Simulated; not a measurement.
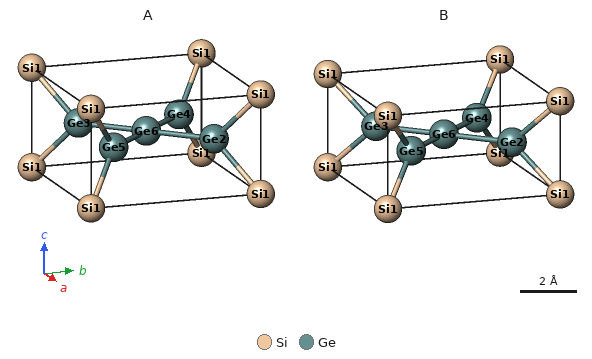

Two geometries of solid SiGe5 (a generated structure, set up in P4/mmm), drawn at one scale. One is the start of a relaxation, the other its converged end. Style: ball-and-stick. Shown: the cell of the calculation, slightly off an axis.

The calculation used DFT PBE, scalar-relativistic, plane waves, PAW. Settings: plane-wave cutoff 420 eV; k-point mesh 6 × 6 × 10; occupations gaussian; smearing width 0.1 eV; no spin polarisation; cell and atoms relaxed; force threshold 0.01 eV/Å; at most 80 steps.

Question: Which of the two is the end point?

Answer: Structure B is the relaxed one. Over 3 accepted moves (5 points after the start) the energy falls by 29.7 meV per atom. The largest force component goes from 0.27 to 0.00056 eV/Å. The pressure goes from 0.47 to 0.02 GPa. The line search rejected the trial step at point 2 of the run, counted from 0. The SCF was repeated once at an unchanged geometry on a basis and grid sized afresh for the cell, which shifted the energy by 0.1 meV per atom at most. The largest moves relative to the cell, 0.031 Å, are those of Ge2, Ge3, Ge4 and Ge5. Ge3 goes along [1 1 0]. Si stays in place. The drawn cell changes as follows: a = b 6.447 → 6.543 Å (+1.5 %), c 3.678 → 3.444 Å (−6.4 %); the volume changes by −3.6 %. Some distances before and after: Ge2–Ge4 2.632 → 2.715 Å, Si1–Ge2 2.616 → 2.579 Å, Ge2–Ge6 2.698 → 2.707 Å. Bond angles that change, for instance: Si1–Ge3–Si1 89.3° → 83.8°, Si1–Ge3–Ge6 135.3° → 138.1°. The space group stays P4/mmm (No. 123).

Timing: the PBE cell relaxation behind this (6 atoms in its input) took 3.2 min (wall time) on one thread of Arm Neoverse V1, with a peak memory of 0.58 GiB. The command was `dft run input.yaml --threads 1 --pin off --max-ram 2560MiB --backend cpu --events-out ev --progress --plain --runs-dir out`. The host was shared with other jobs. The program was a development build.
